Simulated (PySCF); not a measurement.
## Electronic structure of C6H12OSi2 (SMILES [SiH3][C@]1(C2CC2)C=CO[SiH2]1) in real space

The calculation's input:

```
{"job": {"kind": "nmr", "xc": "PBE0", "basis": "pcSseg-1"}, "charge": 0, "multiplicity": 1}
Si     0.141128     1.840970    -1.179257
C      0.257132     0.311461    -0.025336
C     -0.966741     0.285760     0.862685
C     -2.204676    -0.448168     0.454026
C     -1.384536    -0.947359     1.605982
C      1.513461     0.477589     0.782686
C      2.493922    -0.362833     0.496677
O      2.263076    -1.314534    -0.460104
Si     0.713123    -1.271085    -1.017161
H      1.348345     1.939899    -1.998625
H      0.020193     3.047454    -0.354892
H     -1.051437     1.708569    -2.018625
H     -1.123700     1.220912     1.393543
H     -3.166819    -0.003953     0.661413
H     -2.173992    -1.009736    -0.467944
H     -0.807408    -1.849217     1.471825
H     -1.781267    -0.834915     2.604482
H      1.595604     1.245934     1.532188
H      3.480872    -0.400948     0.928141
H      0.755278    -1.087115    -2.464087
H      0.069522    -2.531742    -0.653386
```

Launched as:

```sh
OMP_NUM_THREADS=1 python probes_run.py task.json out
```

Geometry: GFN2-xTB.

Theory: PBE0/pcSseg-1, SCF density, gas phase, non-relativistic (PySCF).

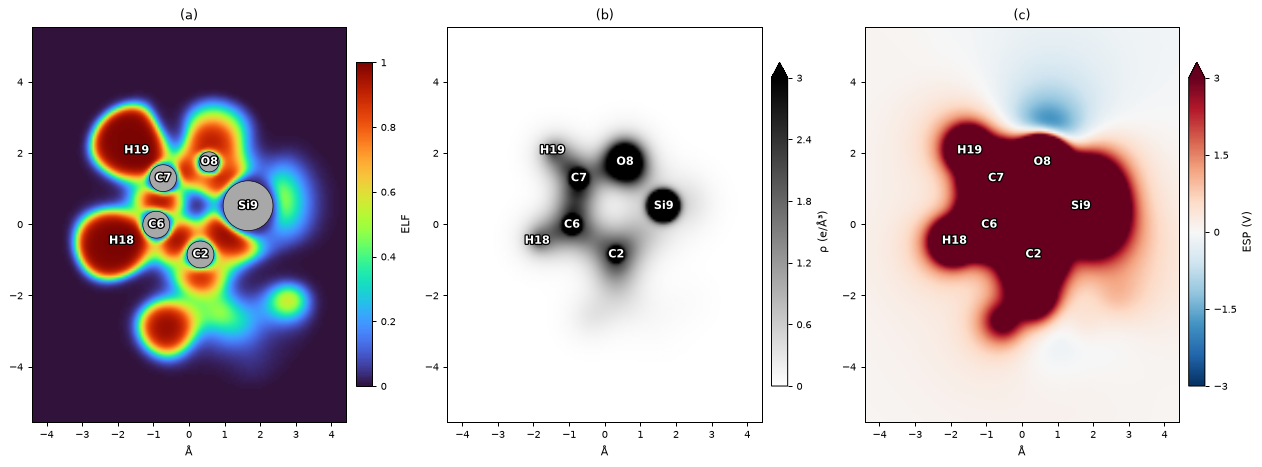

Figure 1. (a) electron localisation function; (b) total electron density; (c) molecular electrostatic potential on the plane of atoms C7, O8 and Si9. Grey discs cover the atomic cores in the ELF map.

### Read the bonding off the picture.

Atoms in the plane: C, O, Si and H. C–C (1.32 Å): the density is about 2.4 e/Å³ at the midpoint; the ELF peaks at about 0.90 between the atoms; a short, multiple covalent bond. C–O (1.37 Å): ρ at the midpoint is about 2.2 e/Å³, with its minimum of 1.9 e/Å³ about 0.5 Å from C; the ELF peaks at about 0.90 between the atoms, as expected for a shared but strongly polarised pair. Si–O (1.65 Å): ρ is about 1.2 e/Å³ halfway; the ELF peaks at about 0.90 between the atoms, as expected for a shared but strongly polarised pair. C–Si (1.92 Å): ρ is about 0.89 e/Å³ halfway; the ELF peaks at about 0.95 between the atoms (a covalent bond). C–H (1.08 Å): the density is about 2 e/Å³ at the midpoint; the ELF climbs to about 1 towards the hydrogen, as it does in any bond to H: an ordinary covalent bond to hydrogen. The ELF also peaks beside O8, away from the bonds: lone-pair regions. In this plane, outside the dense part of the molecule, the potential is most negative (−1.8 V) near O8.

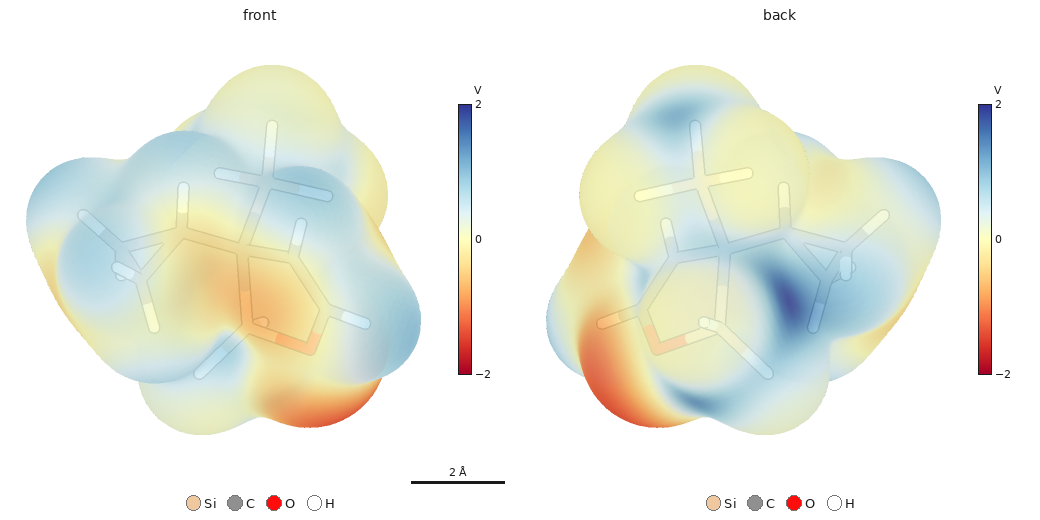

Figure 2. The electrostatic potential painted on the density surface at 0.002 e/bohr³, seen from the front and from behind; red is negative and blue positive.

### Which sites attract a positive test charge, and which a negative one?

A positive charge is drawn to the negative regions and a negative charge to the positive ones. The most negative region (about −1.3 V, or −30 kcal/mol for a unit charge) lies over O8, the most positive (about +1.7 V, or +39 kcal/mol for a unit charge) over Si9. O8 is a likely acceptor of a hydrogen bond.

The PBE0/pcSseg-1 NMR shielding run behind this (21 atoms in its input) needed 2 min of wall time on one thread of Arm Neoverse N1, with a peak memory of 1 GiB. The host was shared, so the time is rough.
